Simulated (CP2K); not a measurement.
# C3H8SSi (SMILES C[SiH2]C(C)=S): PM3

Aim: the energy change on altering one bond length of C3H8SSi at PM3, from 2 runs. 

The calculation is run with CP2K 2026.2.

4 further runs of the same task are left out: 1 that didn't finish, 3 set aside as unsound or not needed.

### Step 1. The structure to begin with

The species is C3H8SSi (13 atoms), meant as a singlet with charge 0. As SMILES, `C[SiH2]C(C)=S`. The shape comes from a force field and isn't a relaxed structure. This is one conformer, not always the lowest.

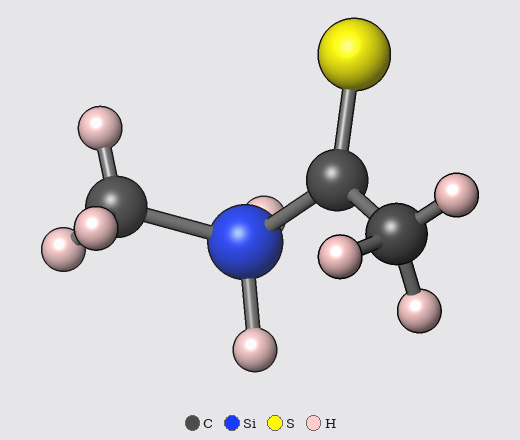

The structure, seen from a chosen angle (carbon dark grey, silicon blue, sulfur yellow, hydrogen pink).

### Step 2. The energy at PM3

molecule.pdb reads:

```
HETATM    1 C    MOL A   1      -1.082   1.035   1.391  1.00  0.00           C
HETATM    2 Si   MOL A   1      -0.291   0.926  -0.264  1.00  0.00          SI
HETATM    3 C    MOL A   1       0.996  -0.410  -0.296  1.00  0.00           C
HETATM    4 C    MOL A   1       0.840  -1.675  -1.038  1.00  0.00           C
HETATM    5 S    MOL A   1       2.434  -0.162   0.571  1.00  0.00           S
HETATM    6 H    MOL A   1      -1.583   0.145   1.678  1.00  0.00           H
HETATM    7 H    MOL A   1      -0.400   1.380   2.166  1.00  0.00           H
HETATM    8 H    MOL A   1      -1.887   1.848   1.336  1.00  0.00           H
HETATM    9 H    MOL A   1      -1.317   0.622  -1.241  1.00  0.00           H
HETATM   10 H    MOL A   1       0.274   2.250  -0.636  1.00  0.00           H
HETATM   11 H    MOL A   1       0.034  -2.293  -0.459  1.00  0.00           H
HETATM   12 H    MOL A   1       1.699  -2.264  -1.156  1.00  0.00           H
HETATM   13 H    MOL A   1       0.303  -1.437  -2.039  1.00  0.00           H
END
```

job.inp reads:

```
&GLOBAL
 PROJECT job
 RUN_TYPE ENERGY
 PRINT_LEVEL MEDIUM
&END GLOBAL

&FORCE_EVAL
 METHOD Quickstep
 &DFT
  CHARGE 0
  MULTIPLICITY 1
  # Quickstep
  &QS
   METHOD PM3
   EPS_DEFAULT 1.0E-10
   &SE
    &COULOMB
     CUTOFF [angstrom] 50
     RC_RANGE [angstrom] 0
    &END COULOMB
    &EXCHANGE
     CUTOFF [angstrom] 50
     RC_RANGE [angstrom] 0
    &END EXCHANGE
   &END SE
  &END QS
  # no periodic images
  &POISSON
   PERIODIC NONE
   POISSON_SOLVER ANALYTIC
  &END POISSON
  &SCF
   SCF_GUESS ATOMIC
   EPS_SCF 1.0E-06
   MAX_SCF 100
   ADDED_MOS 8
   &DIAGONALIZATION
    ALGORITHM STANDARD
   &END DIAGONALIZATION
   &MIXING
    METHOD DIRECT_P_MIXING
    ALPHA 0.4
   &END MIXING
  &END SCF
  # extra output
  &PRINT
   &MOMENTS
    PERIODIC F
    REFERENCE COM
    MAX_MOMENT 1
   &END MOMENTS
   &MO ON
    ENERGIES T
    OCCUPATION_NUMBERS T
    NDIGITS 6
    &EACH
     QS_SCF 0
    &END EACH
    ADD_LAST NUMERIC
   &END MO
   &HIRSHFELD OFF
   &END HIRSHFELD
  &END PRINT
 &END DFT
 &SUBSYS
  # box in angstrom
  &CELL
   ABC [angstrom] 16.3 16.5 16.2
   PERIODIC NONE
  &END CELL
  &TOPOLOGY
   COORD_FILE_NAME molecule.pdb
   COORD_FILE_FORMAT PDB
   CONN_FILE_FORMAT OFF
   &CENTER_COORDINATES
   &END CENTER_COORDINATES
  &END TOPOLOGY
 &END SUBSYS
&END FORCE_EVAL
```

Launch:

```sh
OMP_NUM_THREADS=1 cp2k.psmp job.inp > job.out
```

What it wrote:

```text
CP2K| version string:                                       CP2K version 2026.2
[...]
 GLOBAL| Method name                                                        CP2K
[...]
 GLOBAL| Run type                                                         ENERGY
[...]
                             - Atoms:                                         13
[...]
                             - Spherical basis functions:                     28
[...]
 Number of electrons:                                                         30
[...]
     1 P_Mix/Diag. 0.40E+00    0.0     0.71575694       -19.8831079990 -1.99E+01
[...]
    19 DIIS/Diag.  0.13E-06    0.0     0.00000070       -27.0551751262 -1.54E-12
  *** SCF run converged in    19 steps ***
  Core-core repulsion energy [eV]:                           1923.75502418282554
  Core Hamiltonian energy [eV]:                             -1084.95575294226978
  Two-electron integral energy [eV]:                        -3150.01605381348463
  Electronic energy [eV]:                                   -2659.96377984901210
  Total energy [eV]:                                         -736.20875566618645
  Atomic reference energy [eV]:                               737.40420827906701
  Heat of formation [kcal/mol]:                                27.56779434429287
[...]
 SE_DIPOLE| Moment [Debye]          3.18255489       0.46438656       1.25230884
 SE_DIPOLE| Derivative [a.u.]       0.00000000       0.00000000       0.00000000
 ENERGY| Total FORCE_EVAL ( QS ) energy [hartree]            -27.055175126229557
[...]
```

Wall time 1.3 s (1 thread of Intel Xeon Platinum 8259CL at 2.50GHz (Skylake/Cascade Lake), shared host); peak memory 0.19 GiB.

### Step 3. The distorted shape

molecule.pdb reads:

```
HETATM    1 C    MOL A   1      -0.598   1.406   1.044  1.00  0.00           C
HETATM    2 Si   MOL A   1       0.193   1.296  -0.611  1.00  0.00          SI
HETATM    3 C    MOL A   1       1.480  -0.039  -0.643  1.00  0.00           C
HETATM    4 C    MOL A   1       1.325  -1.304  -1.386  1.00  0.00           C
HETATM    5 S    MOL A   1       2.918   0.209   0.224  1.00  0.00           S
HETATM    6 H    MOL A   1      -1.098   0.516   1.330  1.00  0.00           H
HETATM    7 H    MOL A   1       0.084   1.751   1.819  1.00  0.00           H
HETATM    8 H    MOL A   1      -1.403   2.219   0.989  1.00  0.00           H
HETATM    9 H    MOL A   1      -0.833   0.992  -1.588  1.00  0.00           H
HETATM   10 H    MOL A   1       0.758   2.621  -0.983  1.00  0.00           H
HETATM   11 H    MOL A   1       0.034  -2.293  -0.459  1.00  0.00           H
HETATM   12 H    MOL A   1       2.183  -1.893  -1.503  1.00  0.00           H
HETATM   13 H    MOL A   1       0.788  -1.066  -2.387  1.00  0.00           H
END
```

gas.inp reads:

```
&FORCE_EVAL
  METHOD QUICKSTEP
  &DFT
    # Quickstep
    &QS
      METHOD PM3
      EPS_DEFAULT 1.0E-10
      &SE
        &COULOMB
          CUTOFF [angstrom] 50
          RC_RANGE [angstrom] 0
        &END COULOMB
        &EXCHANGE
          CUTOFF [angstrom] 50
          RC_RANGE [angstrom] 0
        &END EXCHANGE
      &END SE
    &END QS
    &POISSON
      PERIODIC NONE
      POISSON_SOLVER ANALYTIC
    &END POISSON
    &SCF
      SCF_GUESS ATOMIC
      EPS_SCF 1.0E-06
      MAX_SCF 100
      ADDED_MOS 8
      &DIAGONALIZATION
        ALGORITHM STANDARD
      &END DIAGONALIZATION
      &MIXING
        METHOD DIRECT_P_MIXING
        ALPHA 0.4
      &END MIXING
    &END SCF
    # extra output
    &PRINT
      &MOMENTS
        PERIODIC F
        REFERENCE COM
        MAX_MOMENT 1
      &END MOMENTS
      &MO ON
        ENERGIES T
        OCCUPATION_NUMBERS T
        NDIGITS 6
        &EACH
          QS_SCF 0
        &END EACH
        ADD_LAST NUMERIC
      &END MO
      &HIRSHFELD OFF
      &END HIRSHFELD
    &END PRINT
  &END DFT
  # structure
  &SUBSYS
    # box in angstrom
    &CELL
      ABC 16.3 16.9 16.2
      PERIODIC NONE
    &END CELL
    &TOPOLOGY
      COORD_FILE_NAME molecule.pdb
      COORD_FILE_FORMAT PDB
      CONN_FILE_FORMAT OFF
      &CENTER_COORDINATES
      &END CENTER_COORDINATES
    &END TOPOLOGY
  &END SUBSYS
&END FORCE_EVAL

&GLOBAL
  PROJECT gas
  RUN_TYPE ENERGY
  PRINT_LEVEL MEDIUM
&END GLOBAL
```

Launch:

```sh
OMP_NUM_THREADS=1 cp2k.psmp -i gas.inp > gas.out 2>&1
```

What it wrote:

```text
CP2K| version string:                                       CP2K version 2026.2
[...]
 GLOBAL| Method name                                                        CP2K
[...]
 GLOBAL| Run type                                                         ENERGY
[...]
                             - Atoms:                                         13
[...]
                             - Spherical basis functions:                     28
[...]
 Number of electrons:                                                         30
[...]
     1 P_Mix/Diag. 0.40E+00    0.0     0.71550608       -19.9863916753 -2.00E+01
[...]
    19 DIIS/Diag.  0.16E-06    0.0     0.00000041       -26.9348917768 -3.03E-12
  *** SCF run converged in    19 steps ***
  Core-core repulsion energy [eV]:                           1899.99675616336594
  Core Hamiltonian energy [eV]:                             -1080.00495692017626
  Two-electron integral energy [eV]:                        -3105.85495703086235
  Electronic energy [eV]:                                   -2632.93243543560766
  Total energy [eV]:                                         -732.93567927224149
  Atomic reference energy [eV]:                               737.40420827906701
  Heat of formation [kcal/mol]:                               103.04673506450129
[...]
 SE_DIPOLE| Moment [Debye]          3.10984163       0.53602617       1.35655436
 SE_DIPOLE| Derivative [a.u.]       0.00000000       0.00000000       0.00000000
 ENERGY| Total FORCE_EVAL ( QS ) energy [hartree]            -26.934891776760864
[...]
```

Wall time 1.3 s (1 thread of Intel Xeon Platinum 8259CL at 2.50GHz (Skylake/Cascade Lake), shared host); peak memory 0.19 GiB.

### Step 4. Results

At PM3:

| quantity | value |
| --- | --- |
| first shape: total energy | -27.05518 Eh |
| first shape: dipole moment | 3.45 D |
| first shape: HOMO energy | -8.58 eV |
| first shape: LUMO energy | -1.55 eV |
| first shape: HOMO–LUMO gap | 7.03 eV |
| first shape: heat of formation | 27.6 kcal/mol |
| distorted shape: total energy | -26.93489 Eh |
| distorted shape: dipole moment | 3.43 D |
| distorted shape: HOMO energy | -8.57 eV |
| distorted shape: LUMO energy | -1.86 eV |
| distorted shape: HOMO–LUMO gap | 6.71 eV |
| distorted shape: heat of formation | 103.0 kcal/mol |
| energy change with the C4–H11 bond stretched from 1.169 to 1.872 Å | 3.273 eV |

One bond (distorted shape) is far stretched, which a spin-restricted single reference describes badly. With the C4–H11 bond stretched from 1.169 to 1.872 Å the energy rises by 3.27 eV (316 kJ/mol). The first shape isn't relaxed at this level, so the change isn't measured from a minimum. A restricted reference can't describe the breaking bond well at this length.
